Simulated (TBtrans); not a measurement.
# Eigenchannels: Si chain with one Au atom in line

The transmission of a Si chain with one Au atom in line is taken apart here into eigenchannels, independent ways through the junction (PBEsol in SIESTA and TBtrans, DZP basis). They are numbered by size at each energy, so that one number can stand for different waves at different energies. The atoms stand where they were built, without relaxation. Spin–orbit coupling is left out. Both spins are treated alike.

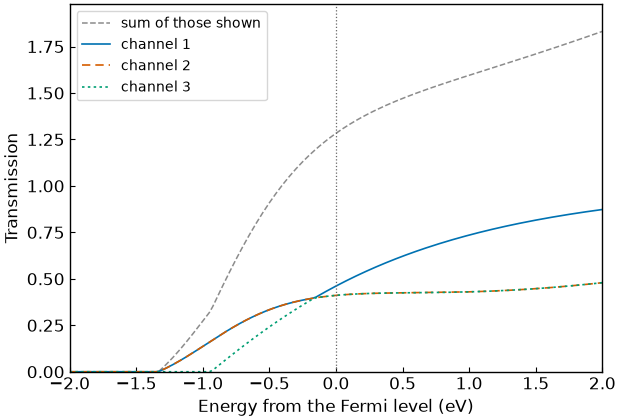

At the Fermi level channel 1, channel 2 and channel 3 pass 0.46, 0.41 and 0.41 of an electron wave for each spin. In this window channel 2 passes more than a tenth only from −1.07 eV on. The leads are straight, evenly spaced chains, which a free chain of such atoms needn't be.

Unless a measurement is named, the values are calculated.

Run time: 3 s on 2 MPI ranks of Arm Neoverse N1, shared host (TBtrans, transmission, PBEsol, Si12Au, 13 atoms, k-mesh 1×1×2, basis DZP, transverse mesh 1×1). The earlier runs whose files it reads are not counted.
